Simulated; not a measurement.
# Stretching a chain: zigzag As chain

Runs of a zigzag As chain, by PBE; each point is a run of its own.

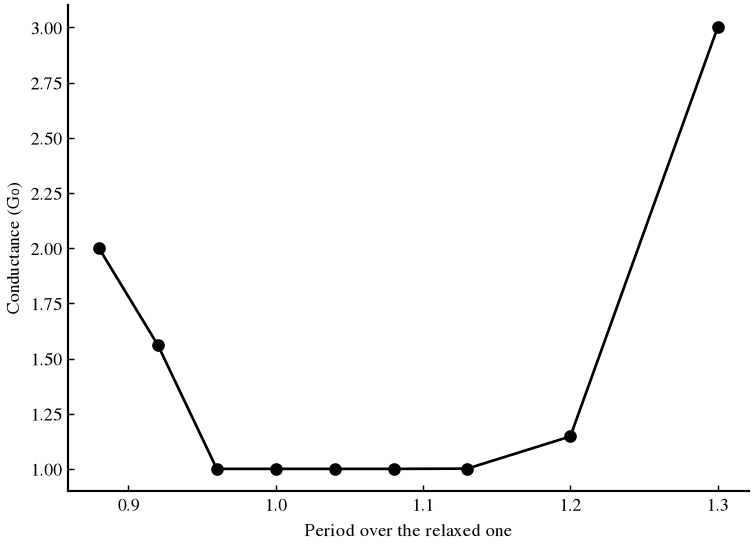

At the relaxed period the conductance is 1.00 G₀; squeezed to 0.88 of it the chain has 2.00 and drawn out to 1.30 it has 3.00. Single conductances are uncertain: the largest of the program's own error estimates, for resonances and band edges, reaches 12 %, and others add to it. The atoms stay evenly spaced along the axis here, where a real chain might bend, pair up or break. The values count the open channels of a perfect chain, without contacts. Thermal smearing keeps some of them from being whole numbers.

| Period over the relaxed one | Conductance (G₀) |
| --- | --- |
| 0.88 | 2.0 |
| 0.92 | 1.6 |
| 0.96 | 1.0 |
| 1 | 1.0 |
| 1.04 | 1.0 |
| 1.08 | 1.0 |
| 1.13 | 1.0 |
| 1.2 | 1.1 |
| 1.3 | 3.0 |

Unless a measurement is named, the values are calculated.

Measured cost of this study's runs, whether or not they are used above (SCF and transmission, PBE, spin-polarised, As, 2 atoms, cutoff 420 eV), all on 4 threads of Arm Neoverse V1, shared host:

| k-mesh | wall time |
| --- | --- |
| 1×1×27 | 56 s |
| 1×1×26 | 50 s |
| 1×1×25 | 40 s |
| 1×1×24 | 39 s |
| 1×1×23 | 37 s |
| 1×1×22 | 38 s |
| 1×1×21 | 35 s |
| 1×1×20 | 40 s |
| 1×1×18 | 37 s |
